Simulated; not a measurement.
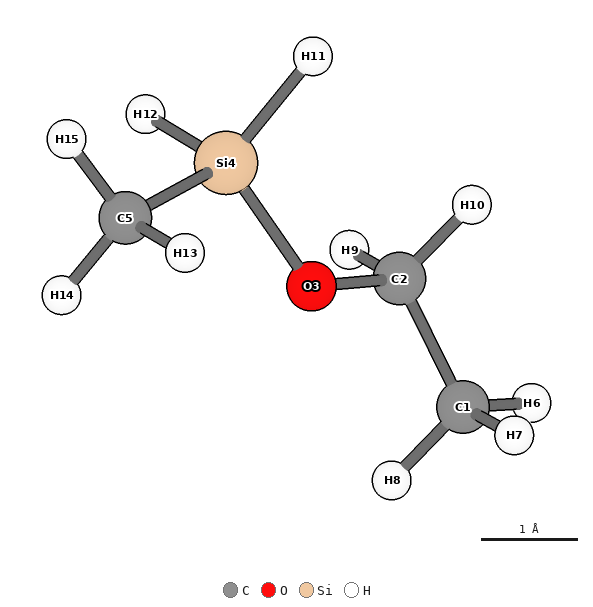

**Figure 1.** The structure (ball-and-stick view, seen at a tilt; atoms are numbered from 1 in the order of the input).

Single-point calculation, with input and output: C$_{3}$H$_{10}$OSi

C$_{3}$H$_{10}$OSi, SMILES CCO[SiH2]C, set up with RKS revPBE0/aug-pcseg-2.

The geometry comes from this level: PBE0-D4/def2-TZVP.

Input:
```yaml
crystal:
  periodic: [true, true, true]
  atoms:
    - {symbol: C, position_ang: [-0.426723, 1.482702, 2.050825]}
    - {symbol: C, position_ang: [-0.333546, 0.104589, 1.444835]}
    - {symbol: O, position_ang: [-0.020230, 0.216413, 0.071439]}
    - {symbol: Si, position_ang: [0.180573, -1.092666, -0.905438]}
    - {symbol: C, position_ang: [0.578237, -0.464567, -2.605703]}
    - {symbol: H, position_ang: [-0.669805, 1.416442, 3.114036]}
    - {symbol: H, position_ang: [0.522145, 2.012104, 1.944153]}
    - {symbol: H, position_ang: [-1.203008, 2.067258, 1.553149]}
    - {symbol: H, position_ang: [-1.285615, -0.429300, 1.569022]}
    - {symbol: H, position_ang: [0.438830, -0.483909, 1.958791]}
    - {symbol: H, position_ang: [1.279445, -1.954520, -0.376695]}
    - {symbol: H, position_ang: [-1.064681, -1.916804, -0.911418]}
    - {symbol: H, position_ang: [1.492301, 0.133003, -2.593349]}
    - {symbol: H, position_ang: [-0.233788, 0.157822, -2.987810]}
    - {symbol: H, position_ang: [0.724066, -1.299068, -3.296435]}
basis:
  gaussian: {orbitals: aug-pcseg-2}
hamiltonian: {xc: {name: revPBE0}}
```

Run as:
```bash
dft run in.yaml --threads 4 --pin off --events-out ev --progress --plain --max-ram 10444MiB
```

The program's output:
```
Error: YAML parse error: error: line 2 column 3: crystal: missing field `lattice` (a structure is typed as `lattice` and `atoms`, a molecule's as `atoms` in Å alone, or read from a run's directory, `checkpoint`)
 --> <input>:2:3
  |
1 | crystal:
2 |   periodic: [true, true, true]
  |   ^ crystal: missing field `lattice` (a structure is typed as `lattice` and `atoms`, a molecule's as `atoms` in Å alone, or read from a run's directory, `checkpoint`)
3 |   atoms:
4 |     - {symbol: C, position_ang: [-0.426723, 1.482702, 2.050825]}
  |
```

What the run reported:

| quantity | value |
| --- | --- |
| outcome | refused by the program |
| hardware | 4 threads of AMD EPYC, 23 GiB of memory available, shared host |

What went wrong:

A setting was made wrong on purpose: periodic. The program refused the input: “YAML parse error: error: line 2 column 3: crystal: missing field `lattice` (a structure is typed as `lattice` and `atoms`, a molecule's as `atoms` in Å alone, or read from a run's directory, `checkpoint`) --> <input>:2:3 | 1 | crystal: 2 | periodic: [true, true, true] | ^ crystal: missing field `lattice` (a structure …”

Timing: the run behind this (15 atoms in its input) lasted 0.05 s of wall time on 4 threads of AMD EPYC 7B13. The machine was shared, so the time is rough. The program was a development build.
